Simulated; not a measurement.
```sh
dft run in.yaml --threads 2 --pin off --events-out ev --progress --plain --max-ram 4352MiB
```

```yaml
crystal:
  periodic: [false, false, false]
  atoms:
    - {symbol: C, position_ang: [0.349470, 0.375452, -0.978410]}
    - {symbol: Si, position_ang: [0.726209, 1.884105, -0.167757]}
    - {symbol: B, position_ang: [0.114756, -0.093213, 0.376593]}
    - {symbol: C, position_ang: [-0.307261, -1.342673, 1.217383]}
    - {symbol: H, position_ang: [0.298805, -0.048916, -1.966987]}
    - {symbol: H, position_ang: [0.345411, 0.909793, 1.195794]}
    - {symbol: H, position_ang: [0.481221, -1.623690, 1.922486]}
    - {symbol: H, position_ang: [-0.521537, -2.204548, 0.583132]}
    - {symbol: H, position_ang: [-1.196054, -1.129600, 1.819243]}
basis:
  gaussian: {orbitals: def2-TZVPP}
correlation: {method: ccsd_t}
```

Describe the molecule in this file.

Formula C₂H₅BSi. This geometry has Cs symmetry. Coordination, clear cases only: 1 C tetrahedral.

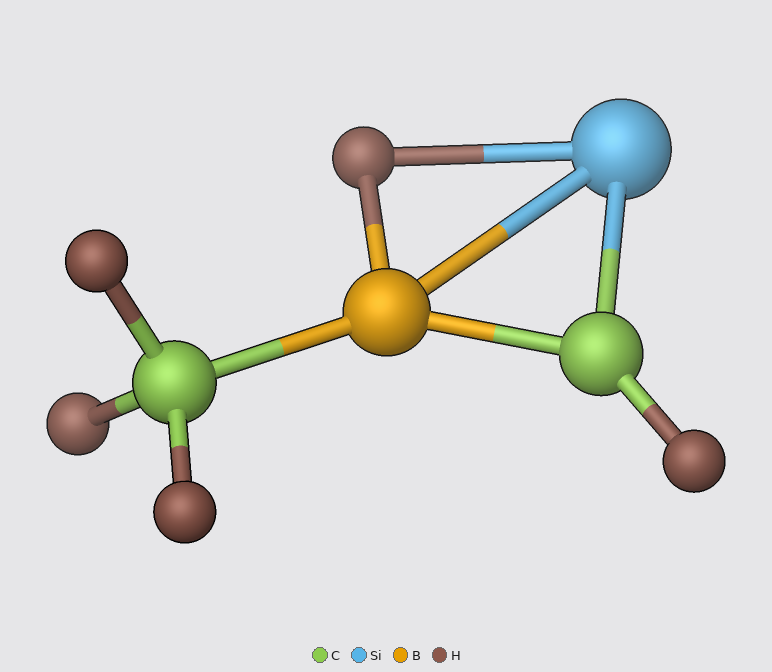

The CCSD(T)/def2-TZVPP run behind this (9 atoms in its input) took 96 s on 2 threads of Arm Neoverse N1. The host was shared, and the program was a development build.
